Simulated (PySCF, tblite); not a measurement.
# C3H10Ge2O2: geometry, infrared bands and NMR shifts

Aim: predict the infrared bands and NMR shifts of C3H10Ge2O2 (`CO[C](=O)[GeH2][CH2][GeH3]`).

Programs: tblite 0.8.0 and PySCF 2.14.0, with density-fitted response routines of our own. Each step states its level of theory. These are calculated values for one molecule in the gas phase, unless marked as measured. Atoms are numbered from 0 throughout.

**1. The molecule as given**

17 atoms, charge 0, multiplicity 1; geometry from: force field or distance geometry start.

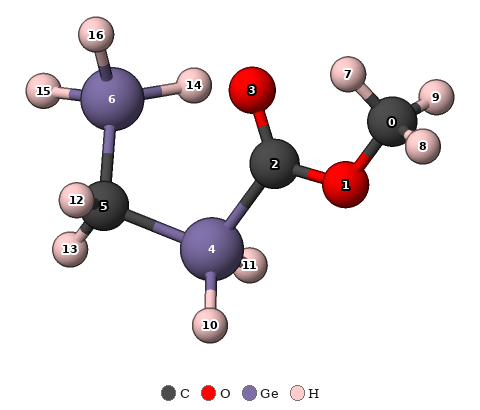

The starting geometry (carbon dark grey, oxygen red, germanium purple, hydrogen pink), atoms numbered; sticks join atoms by distance.

**2. Relaxing the molecule with GFN2-xTB**

What the job is given:

```
{"job": {"kind": "relax", "xc": "GFN2-xTB", "basis": "xTB"}, "charge": 0, "multiplicity": 1}
C      3.273300     0.392600     0.207400
O      2.231200    -0.594100     0.201200
C      0.930100    -0.158700     0.227700
O      0.667500     1.090800     0.225100
Ge    -0.461900    -1.494500     0.235200
C     -2.092600    -0.591900     0.806100
Ge    -2.286600     1.084100    -0.185700
H      2.867400     1.277900     0.762000
H      4.143700    -0.011800     0.771800
H      3.552800     0.656000    -0.828700
H     -0.118600    -2.679400     1.158300
H     -0.658200    -1.929300    -1.235100
H     -1.947700    -0.375900     1.896200
H     -2.932900    -1.285800     0.654400
H     -1.476000     1.101200    -1.498600
H     -3.802300     1.279000    -0.545000
H     -1.896100     2.251800     0.735400
```

Launch:

```
OMP_NUM_THREADS=1 python probes_run.py task.json out
```

One launch serves the whole session: the jobs run in the order shown.

Output:

```text
step      E/eV     max force
  0    -638.52911    4.637
  1    -638.73679    4.229
  2    -638.85871    0.602
  3    -638.88655    0.408
  4    -638.92815    0.354
  5    -638.93652    0.292
  6    -638.95111    0.191
  7    -638.95479    0.165
  8    -638.96739    0.271
  9    -638.97315    0.249
 10    -638.97755    0.136
 11    -638.98004    0.125
 12    -638.98271    0.155
 13    -638.98488    0.143
 14    -638.98660    0.097
 15    -638.98783    0.094
 16    -638.98882    0.089
 17    -638.98978    0.090
 18    -638.99082    0.099
 19    -638.99181    0.085
 20    -638.99260    0.060
 21    -638.99311    0.051
 22    -638.99348    0.060
 23    -638.99381    0.059
 24    -638.99413    0.043
 25    -638.99441    0.047
 26    -638.99468    0.048
 27    -638.99496    0.072
 28    -638.99528    0.083
 29    -638.99564    0.071
 30    -638.99599    0.046
 31    -638.99629    0.042
 32    -638.99655    0.061
 33    -638.99683    0.074
 34    -638.99722    0.078
 35    -638.99775    0.075
 36    -638.99833    0.065
 37    -638.99886    0.055
 38    -638.99935    0.055
 39    -638.99989    0.054
 40    -639.00051    0.070
 41    -639.00106    0.061
 42    -639.00147    0.051
 43    -639.00180    0.058
 44    -639.00220    0.055
 45    -639.00266    0.056
 46    -639.00312    0.048
 47    -639.00356    0.044
 48    -639.00401    0.053
 49    -639.00449    0.061
 50    -639.00496    0.054
 51    -639.00535    0.048
 52    -639.00575    0.057
 53    -639.00629    0.083
 54    -639.00695    0.087
 55    -639.00749    0.059
 56    -639.00779    0.047
 57    -639.00797    0.034
 58    -639.00815    0.037
 59    -639.00837    0.057
 60    -639.00862    0.045
 61    -639.00888    0.028
 62    -639.00911    0.032
 63    -639.00928    0.030
 64    -639.00955    0.032
 65    -639.00975    0.032
 66    -639.00993    0.031
 67    -639.01009    0.030
 68    -639.01022    0.030
 69    -639.01032    0.021
 70    -639.01039    0.019
 71    -639.01046    0.018
 72    -639.01054    0.032
 73    -639.01062    0.021
 74    -639.01070    0.016
 75    -639.01076    0.014
 76    -639.01080    0.016
 77    -639.01084    0.018
 78    -639.01087    0.016
 79    -639.01091    0.015
 80    -639.01094    0.014
 81    -639.01097    0.014
 82    -639.01100    0.021
 83    -639.01103    0.022
 84    -639.01107    0.017
 85    -639.01109    0.012
 86    -639.01111    0.012
 87    -639.01113    0.018
 88    -639.01116    0.021
 89    -639.01119    0.018
 90    -639.01123    0.021
 91    -639.01126    0.020
 92    -639.01130    0.014
 93    -639.01135    0.013
 94    -639.01138    0.012
 95    -639.01141    0.014
 96    -639.01143    0.016
 97    -639.01145    0.009
```

Hardware: 1 thread of Arm Neoverse N1, shared host.

Along the way: (not every step is listed)

| step | energy from step 0 (eV) | largest force (eV/Å) |
| --- | --- | --- |
| 0 | 0.0000 | 4.6365 |
| 1 | -0.2077 | 4.2285 |
| 2 | -0.3296 | 0.6018 |
| 3 | -0.3574 | 0.4078 |
| 4 | -0.3990 | 0.3535 |
| 5 | -0.4074 | 0.2924 |
| 6 | -0.4220 | 0.1907 |
| 7 | -0.4257 | 0.1654 |
| 8 | -0.4383 | 0.2709 |
| 16 | -0.4597 | 0.0895 |
| 24 | -0.4650 | 0.0426 |
| 32 | -0.4674 | 0.0607 |
| 40 | -0.4714 | 0.0700 |
| 48 | -0.4749 | 0.0532 |
| 56 | -0.4787 | 0.0469 |
| 64 | -0.4804 | 0.0325 |
| 72 | -0.4814 | 0.0318 |
| 80 | -0.4818 | 0.0140 |
| 88 | -0.4821 | 0.0209 |
| 92 | -0.4822 | 0.0142 |
| 93 | -0.4822 | 0.0128 |
| 94 | -0.4823 | 0.0117 |
| 95 | -0.4823 | 0.0143 |
| 96 | -0.4823 | 0.0156 |
| 97 | -0.4823 | 0.0095 |

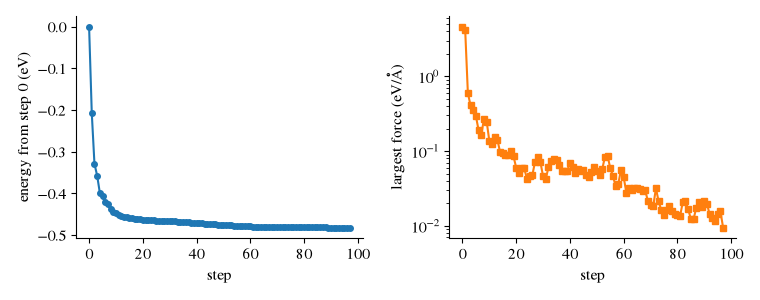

Energy and largest force along the relaxation.

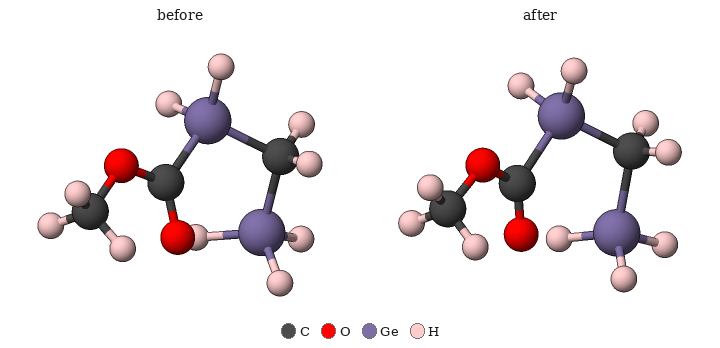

Before and after, at one scale.

Distances of close pairs at the start and the end, largest changes first:

| bond | before (Å) | after (Å) | change (Å) |
| --- | --- | --- | --- |
| C2–O3 | 1.277 | 1.206 | -0.071 |
| Ge6–H15 | 1.570 | 1.510 | -0.059 |
| Ge6–H14 | 1.543 | 1.488 | -0.055 |
| Ge6–H16 | 1.538 | 1.486 | -0.052 |
| C2–Ge4 | 1.929 | 1.980 | +0.050 |
| O1–C2 | 1.372 | 1.326 | -0.046 |
| Ge4–H11 | 1.546 | 1.505 | -0.041 |
| Ge4–H10 | 1.541 | 1.506 | -0.034 |

The final coordinates are the input of the step that follows.

**3. Vibrational analysis with GFN2-xTB**

What the job is given:

```
{"job": {"kind": "ir", "xc": "GFN2-xTB", "basis": "xTB"}, "charge": 0, "multiplicity": 1}
C      3.221402     0.404387     0.264239
O      2.147000    -0.531526     0.350684
C      0.921978    -0.076609     0.125625
O      0.659549     1.071230    -0.136051
Ge    -0.406814    -1.535450     0.283446
C     -2.117715    -0.653764     0.680493
Ge    -2.243574     1.157908    -0.116082
H      2.978767     1.303145     0.833773
H      4.095937    -0.091050     0.677382
H      3.393881     0.678299    -0.778115
H      0.072528    -2.521314     1.316809
H     -0.440850    -2.270652    -1.029191
H     -2.247428    -0.569537     1.759975
H     -2.943977    -1.259479     0.309877
H     -1.773676     1.208446    -1.526731
H     -3.717375     1.487391    -0.145415
H     -1.606629     2.210604     0.717220
```

Output:

```text
mode    cm-1     km/mol
  1      31.9      1.34
  2      43.1      0.44
  3      47.4      0.38
  4      71.7      3.29
  5     135.3      0.67
  6     154.8      1.25
  7     204.9     13.34
  8     263.8      1.27
  9     304.2     17.24
 10     337.7     33.75
 11     374.4     39.14
 12     443.5     13.91
 13     477.6     18.84
 14     495.1     22.06
 15     562.2     37.77
 16     636.6     38.90
 17     641.9    355.09
 18     657.7     66.30
 19     704.2    202.99
 20     774.9    127.26
 21     779.4    260.71
 22     830.6    164.38
 23     848.9     95.11
 24     893.2    112.24
 25     970.8     22.05
 26     990.8      3.65
 27    1079.1     59.06
 28    1112.9     21.94
 29    1123.9     95.30
 30    1165.3    100.38
 31    1379.0      6.59
 32    1421.4      0.22
 33    1441.1      9.17
 34    1457.7      4.40
 35    1722.6    391.49
 36    1926.9    206.88
 37    1935.3    500.35
 38    1995.6    459.12
 39    2070.8    293.90
 40    2124.8    434.85
 41    2952.3     29.97
 42    2966.9     17.78
 43    2985.5     12.89
 44    2993.9     10.82
 45    3046.6      7.52
```

Hardware: 1 thread of Arm Neoverse N1, shared host.

Which atoms move in the most intense modes:

| cm⁻¹ | km/mol | atoms |
| --- | --- | --- |
| 642 | 355.1 | H10 27 %, C5 22 %, H11 15 %, H14 11 % |
| 779 | 260.7 | H14 25 %, H16 23 %, H15 21 % |
| 1723 | 391.5 | C2 61 %, O3 38 % |
| 1927 | 206.9 | H10 57 %, H11 37 % |
| 1935 | 500.4 | H15 86 % |
| 1996 | 459.1 | H11 60 %, H10 38 % |
| 2071 | 293.9 | H14 57 %, H16 35 % |
| 2125 | 434.9 | H16 61 %, H14 37 % |

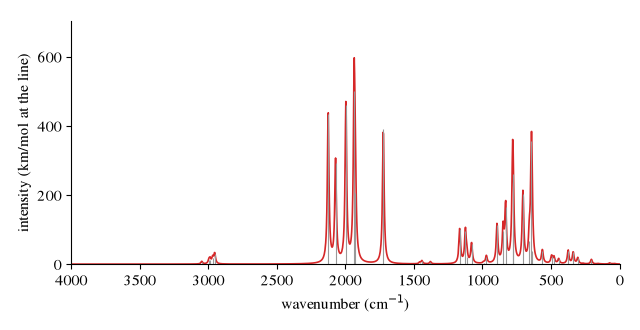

The infrared spectrum from these modes, unscaled. Lines are broadened to a width of 14 cm⁻¹ (Lorentzian).

**4. Nuclear shieldings: PBE0/pcSseg-1**

The job, as its differences from that of step 3:

```diff
@@ -1,2 +1,2 @@
-{"job": {"kind": "ir", "xc": "GFN2-xTB", "basis": "xTB"}, "charge": 0, "multiplicity": 1}
+{"job": {"kind": "nmr", "xc": "PBE0", "basis": "pcSseg-1"}, "charge": 0, "multiplicity": 1}
 C      3.221402     0.404387     0.264239
```

Method: GIAO PBE0/pcSseg-1 NMR shielding, non-relativistic, gas phase.

Output:

```text
coarse grid: 65456 points
cycle   1  E = -4423.2733145454  dE = -5.357e-01  |g| = 1.449e+00  |ddm| = 3.845e+00
cycle   2  E = -4422.8555310918  dE =  4.178e-01  |g| = 2.017e+00  |ddm| = 1.812e+00
cycle   3  E = -4423.4313264256  dE = -5.758e-01  |g| = 5.445e-01  |ddm| = 1.443e+00
cycle   4  E = -4423.4817466249  dE = -5.042e-02  |g| = 1.389e-01  |ddm| = 3.552e-01
cycle   5  E = -4423.4843502290  dE = -2.604e-03  |g| = 5.160e-02  |ddm| = 9.689e-02
cycle   6  E = -4423.4847800242  dE = -4.298e-04  |g| = 9.960e-03  |ddm| = 3.043e-02
cycle   7  E = -4423.4847937323  dE = -1.371e-05  |g| = 1.777e-03  |ddm| = 7.474e-03
cycle   8  E = -4423.4847943539  dE = -6.216e-07  |g| = 8.019e-04  |ddm| = 2.154e-03
final grid: 135840 points
cycle   9  E = -4423.4847483874  dE =  1.136e-07  |g| = 1.154e-03  |ddm| = 2.426e-03
cycle  10  E = -4423.4847479122  dE =  4.753e-07  |g| = 1.829e-03  |ddm| = 2.429e-03
cycle  11  E = -4423.4847487065  dE = -7.943e-07  |g| = 2.668e-04  |ddm| = 1.447e-03
cycle  12  E = -4423.4847487195  dE = -1.302e-08  |g| = 2.228e-05  |ddm| = 1.672e-04
cycle  13  E = -4423.4847487196  dE = -7.822e-11  |g| = 6.117e-06  |ddm| = 1.767e-05
converged SCF energy = -4423.4847487196

GIAO shielding tensors (ppm)
atom      isotropic    diamagn.    paramagn.     s11        s22        s33       span
  0 C      134.495     244.065    -109.570    102.135    121.990    179.360     77.224
  1 O      116.370     401.968    -285.598    -81.929    207.166    223.872    305.801
  2 C       -4.197     258.338    -262.536    -98.765     19.939     66.234    164.999
  3 O     -168.462     405.923    -574.385   -525.817   -247.944    268.376    794.193
  4 Ge    1514.690    2755.468   -1240.778   1389.586   1494.172   1660.314    270.728
  5 C      201.217     255.396     -54.179    197.864    201.171    204.615      6.750
  6 Ge    1555.379    2754.921   -1199.542   1500.523   1510.196   1655.419    154.896
  7 H       27.317      29.149      -1.832     23.187     25.956     32.808      9.621
  8 H       28.018      27.400       0.618     24.059     26.385     33.611      9.552
  9 H       28.019      28.718      -0.699     23.839     25.808     34.410     10.571
 10 H       27.304      29.434      -2.130     20.126     22.559     39.228     19.102
 11 H       27.527      29.703      -2.176     21.184     22.562     38.835     17.651
 12 H       31.460      30.857       0.602     25.038     28.840     40.502     15.464
 13 H       31.562      30.025       1.537     24.547     28.939     41.201     16.654
 14 H       27.818      30.159      -2.341     21.044     23.948     38.463     17.419
 15 H       27.955      28.632      -0.678     20.702     22.640     40.522     19.820
 16 H       27.614      30.137      -2.523     20.657     23.396     38.790     18.132
```

Wall time 85 s (1 thread of Arm Neoverse N1, shared host); peak memory 1.1 GiB.

Shifts follow as δ = σ(reference) − σ, with reference shieldings (ppm) from runs at the same level and on the same kind of geometry: 1H TMS 31.72, 13C TMS 186.9, 17O H2O 336.1, 73Ge GeMe4 1331. The references are single molecules in the gas phase, so shifts against H2O, NH3, PH3, H3PO4 or CFCl3 are not on the usual liquid scales and can be off by tens of ppm. Atoms listed in one row are averaged.

| atoms | environment | σ (ppm) | δ (ppm) |
| --- | --- | --- | --- |
| C2 | carbonyl carbon | -4.2 | 191.1 |
| C0 | methyl carbon bonded to O | 134.5 | 52.4 |
| C5 | sp3 CH2 bonded to 2 Ge | 201.2 | -14.3 |
| H10, H11 | hydrogen on a germanium bonded to 2 C | 27.42 | 4.30 |
| H7, H8, H9 | hydrogen on a methyl carbon bonded to O | 27.78 | 3.93 |
| H14, H15, H16 | hydrogen on a germanium bonded to C | 27.80 | 3.92 |
| H12, H13 | hydrogen on an sp3 CH2 bonded to 2 Ge | 31.51 | 0.21 |
| O3 | ester carbonyl oxygen | -168.5 | 504.5 |
| O1 | ester alkoxy oxygen | 116.4 | 219.7 |
| Ge4 | germanium bonded to 2 C, 2 H | 1515 | -184 |
| Ge6 | germanium bonded to C, 3 H | 1555 | -224 |

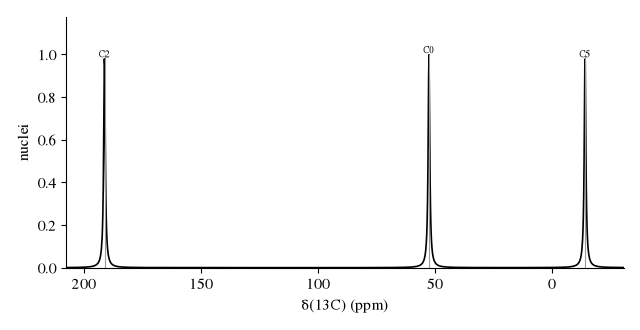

13C lines at the computed shifts, without couplings. Lines are broadened to a width of 0.82 ppm (Lorentzian).

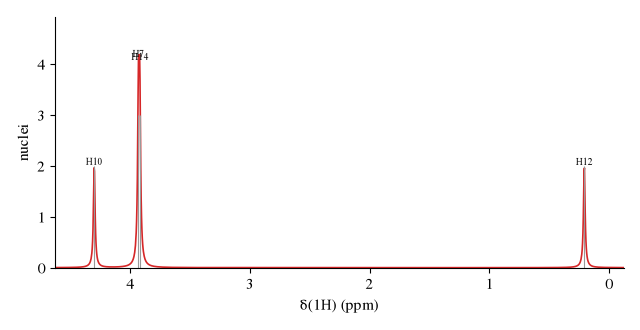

1H lines at the computed shifts, without couplings. Lines are broadened to a width of 0.02 ppm (Lorentzian).

Charges from the same density, by scheme (e):

| atoms | Mulliken | IAO | Hirshfeld | ESP fit |
| --- | --- | --- | --- | --- |
| C0 | -0.05 | -0.22 | -0.03 | -0.17 |
| O1 | -0.45 | -0.32 | -0.10 | -0.34 |
| C2 | 0.23 | 0.30 | 0.12 | 0.59 |
| O3 | -0.42 | -0.44 | -0.22 | -0.47 |
| Ge4 | 0.52 | 0.59 | 0.32 | 0.23 |
| C5 | -0.77 | -0.75 | -0.23 | -0.36 |
| Ge6 | 0.27 | 0.50 | 0.28 | 0.29 |

IAO charges:

C0 -0.22; O1 -0.32; C2 0.30; O3 -0.44; Ge4 0.59; C5 -0.75; Ge6 0.50; H7 0.16; H8 0.17; H9 0.15; H10 -0.08; H11 -0.08; H12 0.16; H13 0.16; H14 -0.09; H15 -0.11; H16 -0.08

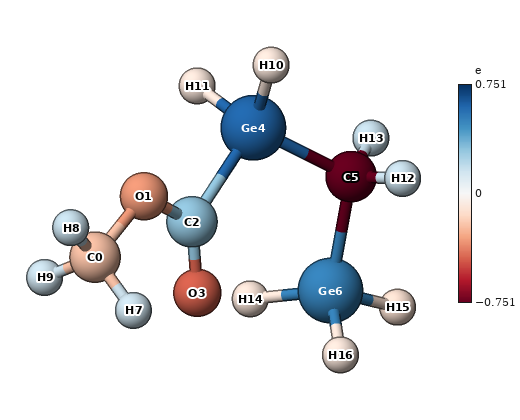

IAO charges, as colours on the atoms.

Mayer bond orders: C0–O1 0.85, O1–C2 1.09, C2–O3 1.83, C2–Ge4 0.74, Ge4–C5 0.97, C5–Ge6 0.90.

**5. What came out**

| quantity | value |
| --- | --- |
| strongest single infrared mode (GFN2-xTB) | 1935 cm⁻¹, 500 km/mol |
| zero-point energy (GFN2-xTB) | 70.9 kcal/mol |
| 13C shifts against TMS (PBE0/pcSseg-1) | 191.1, 52.4, -14.3 ppm |
| 1H shifts against TMS (PBE0/pcSseg-1, means over atoms taken as alike) | 4.30, 3.93, 3.92, 0.21 ppm |
| 17O shifts against H2O (PBE0/pcSseg-1) | 504.5, 219.7 ppm |
| 73Ge shifts against GeMe4 (PBE0/pcSseg-1) | -184, -224 ppm |

**Reading.** Relaxing lowered the energy by 0.482 eV in 97 steps; the close pair that moved most is C2–O3, from 1.277 to 1.206 Å. All 45 modes are real, so the xTB geometry is a minimum. The strongest single mode, at 1935 cm⁻¹, moves mainly H15. GFN2-xTB is a fitted tight-binding method: band positions and strengths are rough. Its intensities can rank the bands wrongly. At PBE0/pcSseg-1: Shielding is most anisotropic at O3 (span 794 ppm, paramagnetic term -574 ppm). Spin-orbit coupling is left out, which matters for shieldings and couplings at and beside the heavy atoms.
